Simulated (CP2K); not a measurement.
**One shape, several levels: C2H6S (dimethyl sulfide)**

Wanted: a comparison of 3 runs (PBE0/TZV2P-MOLOPT-PBE0-GTH, r2SCAN/TZV2P-MOLOPT-SCAN-GTH, revPBE-D3(BJ)/TZV2P-MOLOPT-PBE-GTH) of C2H6S (dimethyl sulfide). 

Program for the calculation: CP2K 2026.2.

1 further run of the same task is left out (set aside as unsound or not needed).

## (1) The structure to begin with

C2H6S: 9 atoms, total charge 0, spin state singlet. As SMILES, `CSC`. Geometry: relaxed at PBE0-D4/def2-TZVP.

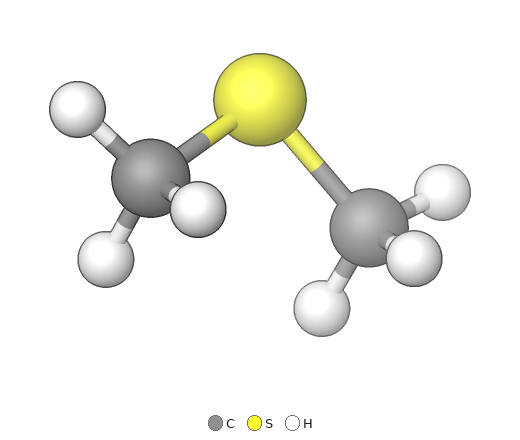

The structure, seen from a chosen angle (carbon grey, sulfur yellow, hydrogen white).

## (2) The energy at PBE0/TZV2P-MOLOPT-PBE0-GTH (core potential) (run 1)

The input, calc.inp:

```
&GLOBAL
  PROJECT_NAME calc
  RUN_TYPE ENERGY
  PRINT_LEVEL MEDIUM
&END GLOBAL

&FORCE_EVAL
  METHOD QS
  &DFT
    BASIS_SET_FILE_NAME BASIS_MOLOPT_UZH
    BASIS_SET_FILE_NAME BASIS_ADMM_UZH
    POTENTIAL_FILE_NAME POTENTIAL_UZH
    CHARGE 0
    MULTIPLICITY 1
    &QS
      METHOD GPW
      EPS_DEFAULT 1.0E-10
    &END QS
    &MGRID
      CUTOFF 400
      REL_CUTOFF 50
      NGRIDS 4
    &END MGRID
    &POISSON
      PERIODIC NONE
      POISSON_SOLVER MULTIPOLE
    &END POISSON
    &SCF
      SCF_GUESS ATOMIC
      EPS_SCF 1.0E-06
      MAX_SCF 80
      ADDED_MOS 10
      &DIAGONALIZATION
        ALGORITHM STANDARD
      &END DIAGONALIZATION
      &MIXING
        METHOD DIRECT_P_MIXING
        ALPHA 0.4
      &END MIXING
    &END SCF
    &XC
      &XC_FUNCTIONAL
        &PBE
          SCALE_X 0.75
          SCALE_C 1.0
        &END PBE
      &END XC_FUNCTIONAL
      &HF
        FRACTION 0.25
        &SCREENING
          EPS_SCHWARZ 1.0E-09
          SCREEN_ON_INITIAL_P F
        &END SCREENING
        &INTERACTION_POTENTIAL
          POTENTIAL_TYPE COULOMB
        &END INTERACTION_POTENTIAL
        &MEMORY
          MAX_MEMORY 1050
        &END MEMORY
      &END HF
    &END XC
    &AUXILIARY_DENSITY_MATRIX_METHOD
      ADMM_TYPE ADMMS
      EXCH_CORRECTION_FUNC PBEX
    &END AUXILIARY_DENSITY_MATRIX_METHOD
    &PRINT
      &MOMENTS
        PERIODIC F
        REFERENCE COM
        MAX_MOMENT 1
      &END MOMENTS
      &MO ON
        ENERGIES T
        OCCUPATION_NUMBERS T
        NDIGITS 6
        &EACH
          QS_SCF 0
        &END EACH
        ADD_LAST NUMERIC
      &END MO
      &HIRSHFELD OFF
      &END HIRSHFELD
    &END PRINT
  &END DFT
  &SUBSYS
    &CELL
      ABC [angstrom] 9.7 10.5 10.2
      PERIODIC NONE
    &END CELL
    &COORD
      C      4.474350     6.385500     4.399950
      S      5.775750     5.153200     4.296450
      C      5.471850     4.275200     5.832550
      H      3.487950     5.917800     4.425750
      H      4.544550     7.004600     3.505050
      H      4.601850     7.022700     5.277550
      H      4.474950     3.829800     5.842950
      H      6.212050     3.477300     5.899850
      H      5.588550     4.934800     6.694950
    &END COORD
    &KIND C
      BASIS_SET ORB TZV2P-MOLOPT-PBE0-GTH-q4
      BASIS_SET AUX_FIT admm-tzp-q4
      POTENTIAL GTH-PBE0-q4
    &END KIND
    &KIND S
      BASIS_SET ORB TZV2P-MOLOPT-PBE0-GTH-q6
      BASIS_SET AUX_FIT admm-tzp-q6
      POTENTIAL GTH-PBE0-q6
    &END KIND
    &KIND H
      BASIS_SET ORB TZV2P-MOLOPT-PBE0-GTH-q1
      BASIS_SET AUX_FIT admm-tzp-q1
      POTENTIAL GTH-PBE0-q1
    &END KIND
  &END SUBSYS
&END FORCE_EVAL
```

Started as:

```
$ OMP_NUM_THREADS=1 cp2k.psmp -i calc.inp -o calc.out
```

The log of the run:

```text
CP2K| version string:                                       CP2K version 2026.2
[...]
 GLOBAL| Method name                                                        CP2K
[...]
 GLOBAL| Run type                                                         ENERGY
[...]
 DFT| Spin restricted Kohn-Sham (RKS) calculation                            RKS
 DFT| Multiplicity                                                             1
[...]
 DFT| Charge                                                                   0
[...]
 FUNCTIONAL| PBE:
 QS| Method:                                                                 GPW
[...]
 QS| Density cutoff [a.u.]:                                                200.0
[...]
 QS| Relative density cutoff [a.u.]:                                        25.0
[...]
                             - Atoms:                                          9
[...]
                             - Spherical basis functions:                    171
[...]
 Number of electrons:                                                         20
[...]
     1 P_Mix/Diag. 0.40E+00    4.1     3.88724149       -22.0652389768 -2.21E+01
[...]
    15 DIIS/Diag.  0.61E-06    2.8     0.00000073       -25.1804181679 -6.99E-12
  *** SCF run converged in    15 steps ***
[...]
  Overlap energy of the core charge distribution:               0.00000204702606
  Self energy of the core charge distribution:                -58.91923576208682
  Core Hamiltonian energy:                                     16.72170364827798
  Hartree energy:                                              24.93601725690199
  Exchange-correlation energy:                                 -6.10357066796177
  Hartree-Fock Exchange energy:                                -1.81533469003144
  Total energy:                                               -25.18041816787400
[...]
                     Mulliken Population Analysis
 #  Atom  Element  Kind  Atomic population                           Net charge
       1     C        1          4.119395                             -0.119395
       2     S        2          6.184966                             -0.184966
       3     C        1          4.119498                             -0.119498
       4     H        3          0.933618                              0.066382
       5     H        3          0.919681                              0.080319
       6     H        3          0.934628                              0.065372
       7     H        3          0.934269                              0.065731
       8     H        3          0.919772                              0.080228
       9     H        3          0.934173                              0.065827
 # Total charge                             20.000000                 -0.000000
[...]
  Dipole moment [Debye]
    X= -0.1089554E+01 Y=  0.2393915E+00 Z=  0.1104507E+01  Total=      1.5698318
 ENERGY| Total FORCE_EVAL ( QS ) energy [hartree]            -25.180418167873999
[...]
```

Run time: 47 s. Hardware: 1 thread of Intel Xeon Platinum 8375C at 2.90GHz (Ice Lake), shared host; peak memory 1 GiB.

## (3) The energy at r2SCAN/TZV2P-MOLOPT-SCAN-GTH (core potential) (run 2)

The input, gas.inp:

```
&GLOBAL
  PROJECT gas
  RUN_TYPE ENERGY
  PRINT_LEVEL MEDIUM
&END GLOBAL

&FORCE_EVAL
  METHOD QS
  &DFT
    BASIS_SET_FILE_NAME BASIS_MOLOPT_UZH
    POTENTIAL_FILE_NAME POTENTIAL_UZH
    &QS
      METHOD GPW
      EPS_DEFAULT 1.0E-10
    &END QS
    &MGRID
      CUTOFF 550
      REL_CUTOFF 50
      NGRIDS 4
    &END MGRID
    &POISSON
      PERIODIC NONE
      POISSON_SOLVER MULTIPOLE
    &END POISSON
    &SCF
      SCF_GUESS ATOMIC
      EPS_SCF 1.0E-06
      MAX_SCF 100
      ADDED_MOS 10
      &DIAGONALIZATION
        ALGORITHM STANDARD
      &END DIAGONALIZATION
      &MIXING
        METHOD DIRECT_P_MIXING
        ALPHA 0.4
      &END MIXING
    &END SCF
    &XC
      &XC_FUNCTIONAL
        &MGGA_X_R2SCAN
        &END MGGA_X_R2SCAN
        &MGGA_C_R2SCAN
        &END MGGA_C_R2SCAN
      &END XC_FUNCTIONAL
    &END XC
    ! extra output
    &PRINT
      &MOMENTS
        PERIODIC F
        REFERENCE COM
        MAX_MOMENT 1
      &END MOMENTS
      &MO ON
        ENERGIES T
        OCCUPATION_NUMBERS T
        NDIGITS 6
        &EACH
          QS_SCF 0
        &END EACH
        ADD_LAST NUMERIC
      &END MO
      &HIRSHFELD OFF
      &END HIRSHFELD
    &END PRINT
  &END DFT
  ! atoms, cell and kinds
  &SUBSYS
    &CELL
      ABC 9.7 10.5 10.2
      PERIODIC NONE
    &END CELL
    &COORD
      C     -0.474900     1.046900    -0.732500
      S      0.826500    -0.185400    -0.836000
      C      0.522600    -1.063400     0.700100
      H     -1.461300     0.579200    -0.706700
      H     -0.404700     1.666000    -1.627400
      H     -0.347400     1.684100     0.145100
      H     -0.474300    -1.508800     0.710500
      H      1.262800    -1.861300     0.767400
      H      0.639300    -0.403800     1.562500
    &END COORD
    &TOPOLOGY
      &CENTER_COORDINATES
      &END CENTER_COORDINATES
    &END TOPOLOGY
    &KIND C
      BASIS_SET TZV2P-MOLOPT-SCAN-GTH-q4
      POTENTIAL GTH-SCAN-q4
    &END KIND
    &KIND S
      BASIS_SET TZV2P-MOLOPT-SCAN-GTH-q6
      POTENTIAL GTH-SCAN-q6
    &END KIND
    &KIND H
      BASIS_SET TZV2P-MOLOPT-SCAN-GTH-q1
      POTENTIAL GTH-SCAN-q1
    &END KIND
  &END SUBSYS
&END FORCE_EVAL
```

Started as:

```
$ OMP_NUM_THREADS=1 cp2k.psmp -i gas.inp > gas.out 2>&1
```

The log of the run, shortened:

```text
CP2K| version string:                                       CP2K version 2026.2
[...]
 GLOBAL| Method name                                                        CP2K
[...]
 GLOBAL| Run type                                                         ENERGY
[...]
 DFT| Spin restricted Kohn-Sham (RKS) calculation                            RKS
 DFT| Multiplicity                                                             1
[...]
 DFT| Charge                                                                   0
[...]
 FUNCTIONAL| MGGA_X_R2SCAN:
[...]
 FUNCTIONAL| MGGA_C_R2SCAN:
[...]
 QS| Method:                                                                 GPW
[...]
 QS| Density cutoff [a.u.]:                                                275.0
[...]
 QS| Relative density cutoff [a.u.]:                                        25.0
[...]
                             - Atoms:                                          9
[...]
                             - Spherical basis functions:                    171
[...]
 Number of electrons:                                                         20
[...]
     1 P_Mix/Diag. 0.40E+00    3.0     0.90915280       -24.7234441213 -2.47E+01
[...]
    13 DIIS/Diag.  0.61E-06    3.7     0.00000034       -25.1514240495 -5.06E-12
  *** SCF run converged in    13 steps ***
[...]
  Overlap energy of the core charge distribution:               0.00000148810669
  Self energy of the core charge distribution:                -60.01851600491770
  Core Hamiltonian energy:                                     16.79152761822584
  Hartree energy:                                              25.98242072453220
  Exchange-correlation energy:                                 -7.90685787546907
  Total energy:                                               -25.15142404952203
[...]
                     Mulliken Population Analysis
 #  Atom  Element  Kind  Atomic population                           Net charge
       1     C        1          3.892332                              0.107668
       2     S        2          6.352665                             -0.352665
       3     C        1          3.892675                              0.107325
       4     H        3          0.972380                              0.027620
[...]
  Dipole moment [Debye]
    X= -0.1097867E+01 Y=  0.2409250E+00 Z=  0.1112384E+01  Total=      1.5813777
 ENERGY| Total FORCE_EVAL ( QS ) energy [hartree]            -25.151424049522031
[...]
```

It took 51 s on 1 thread of Intel Xeon Platinum 8375C at 2.90GHz (Ice Lake), shared host; peak memory 1.3 GiB.

## (4) The energy at revPBE-D3(BJ)/TZV2P-MOLOPT-PBE-GTH (core potential) (run 3)

The input, molecule.xyz:

```xyz
9

C     -0.474900     1.046900    -0.732500
S      0.826500    -0.185400    -0.836000
C      0.522600    -1.063400     0.700100
H     -1.461300     0.579200    -0.706700
H     -0.404700     1.666000    -1.627400
H     -0.347400     1.684100     0.145100
H     -0.474300    -1.508800     0.710500
H      1.262800    -1.861300     0.767400
H      0.639300    -0.403800     1.562500
```

The input, run.inp:

```
&FORCE_EVAL
    METHOD QUICKSTEP
    &DFT
        BASIS_SET_FILE_NAME BASIS_MOLOPT_UZH
        POTENTIAL_FILE_NAME POTENTIAL_UZH
        CHARGE 0
        MULTIPLICITY 1
        &QS
            METHOD GPW
            EPS_DEFAULT 1.0E-10
        &END QS
        &MGRID
            CUTOFF 400
            REL_CUTOFF 50
            NGRIDS 4
        &END MGRID
        &POISSON
            PERIODIC NONE
            POISSON_SOLVER MULTIPOLE
        &END POISSON
        &SCF
            SCF_GUESS ATOMIC
            EPS_SCF 1.0E-06
            MAX_SCF 80
            ADDED_MOS 10
            &DIAGONALIZATION
                ALGORITHM STANDARD
            &END DIAGONALIZATION
            &MIXING
                METHOD PULAY_MIXING
                ALPHA 0.3
                NBUFFER 8
            &END MIXING
        &END SCF
        &XC
            &XC_FUNCTIONAL
                &PBE
                    PARAMETRIZATION REVPBE
                &END PBE
            &END XC_FUNCTIONAL
            &VDW_POTENTIAL
                POTENTIAL_TYPE PAIR_POTENTIAL
                &PAIR_POTENTIAL
                    TYPE DFTD3(BJ)
                    PARAMETER_FILE_NAME dftd3.dat
                    REFERENCE_FUNCTIONAL revPBE
                    R_CUTOFF 15
                &END PAIR_POTENTIAL
            &END VDW_POTENTIAL
        &END XC
        &PRINT
            &MOMENTS
                PERIODIC F
                REFERENCE COM
                MAX_MOMENT 1
            &END MOMENTS
            &MO ON
                ENERGIES T
                OCCUPATION_NUMBERS T
                NDIGITS 6
                &EACH
                    QS_SCF 0
                &END EACH
                ADD_LAST NUMERIC
            &END MO
            &HIRSHFELD OFF
            &END HIRSHFELD
        &END PRINT
    &END DFT
    &SUBSYS
        &CELL
            ABC [angstrom] 9.7 10.5 10.2
            PERIODIC NONE
        &END CELL
        &TOPOLOGY
            COORD_FILE_NAME molecule.xyz
            COORD_FILE_FORMAT XYZ
            &CENTER_COORDINATES
            &END CENTER_COORDINATES
        &END TOPOLOGY
        &KIND C
            BASIS_SET TZV2P-MOLOPT-PBE-GTH-q4
            POTENTIAL GTH-PBE-q4
        &END KIND
        &KIND S
            BASIS_SET TZV2P-MOLOPT-PBE-GTH-q6
            POTENTIAL GTH-PBE-q6
        &END KIND
        &KIND H
            BASIS_SET TZV2P-MOLOPT-PBE-GTH-q1
            POTENTIAL GTH-PBE-q1
        &END KIND
    &END SUBSYS
&END FORCE_EVAL

&GLOBAL
    PROJECT run
    RUN_TYPE ENERGY
    PRINT_LEVEL MEDIUM
&END GLOBAL
```

Started as:

```
$ OMP_NUM_THREADS=1 cp2k.psmp run.inp > run.out
```

The log of the run, shortened:

```text
CP2K| version string:                                       CP2K version 2026.2
[...]
 GLOBAL| Method name                                                        CP2K
[...]
 GLOBAL| Run type                                                         ENERGY
[...]
 DFT| Spin restricted Kohn-Sham (RKS) calculation                            RKS
 DFT| Multiplicity                                                             1
[...]
 DFT| Charge                                                                   0
[...]
 FUNCTIONAL| PBE:
[...]
 QS| Method:                                                                 GPW
[...]
 QS| Density cutoff [a.u.]:                                                200.0
[...]
 QS| Relative density cutoff [a.u.]:                                        25.0
[...]
                             - Atoms:                                          9
[...]
                             - Spherical basis functions:                    171
[...]
 Number of electrons:                                                         20
[...]
     1 NoMix/Diag. 0.30E+00    1.3     0.75745975       -24.7733285199 -2.48E+01
[...]
    18 Pulay/Diag. 0.30E+00    1.6     0.00000095       -25.2141758241  9.63E-08
  *** SCF run converged in    18 steps ***
[...]
  Overlap energy of the core charge distribution:               0.00000185999452
  Self energy of the core charge distribution:                -59.27418714047920
  Core Hamiltonian energy:                                     16.82996759157637
  Hartree energy:                                              25.20791148502137
  Exchange-correlation energy:                                 -7.96271122742296
  Dispersion energy:                                           -0.01515839280583
  Total energy:                                               -25.21417582411575
[...]
                     Mulliken Population Analysis
 #  Atom  Element  Kind  Atomic population                           Net charge
       1     C        1          3.845928                              0.154072
       2     S        2          6.408765                             -0.408765
       3     C        1          3.846683                              0.153317
[...]
  Dipole moment [Debye]
    X= -0.1068781E+01 Y=  0.2345989E+00 Z=  0.1082531E+01  Total=      1.5392219
 ENERGY| Total FORCE_EVAL ( QS ) energy [hartree]            -25.214175824115745
[...]
```

Wall time 31 s (1 thread of Intel Xeon Platinum 8375C at 2.90GHz (Ice Lake), shared host); peak memory 1.4 GiB.

## (5) All runs side by side

```csv
run,level,core potential,iteration cap,energy (Eh),dipole moment (D),HOMO energy (eV),LUMO energy (eV),wall time
1,PBE0/TZV2P-MOLOPT-PBE0-GTH (core potential),GTH-PBE0,80,-25.180418,1.57,-6.18,1.41,47 s
2,r2SCAN/TZV2P-MOLOPT-SCAN-GTH (core potential),GTH-SCAN,100,-25.151424,1.58,-5.17,0.58,51 s
3,revPBE-D3(BJ)/TZV2P-MOLOPT-PBE-GTH (core potential),GTH-PBE,80,-25.214176,1.54,-4.91,0.36,31 s
```

## (6) Summary of results

```
                quantity          value
     run 3: total energy   -25.21418 Eh
    run 3: dipole moment         1.54 D
      run 3: HOMO energy       -4.91 eV
      run 3: LUMO energy        0.36 eV
    run 3: HOMO–LUMO gap        5.27 eV
run 3: dispersion energy  -39.80 kJ/mol
```

What this shows: The dipole moment (its size) runs from 1.54 D (revPBE-D3(BJ)/TZV2P-MOLOPT-PBE-GTH) to 1.58 D (r2SCAN/TZV2P-MOLOPT-SCAN-GTH). The two ends differ in method and basis. The HOMO–LUMO gap runs from 5.27 eV (revPBE-D3(BJ)/TZV2P-MOLOPT-PBE-GTH) to 7.58 eV (PBE0/TZV2P-MOLOPT-PBE0-GTH). Totals of different functionals can't be ranked against each other. All runs together took 2.1 min, the longest 51 s.
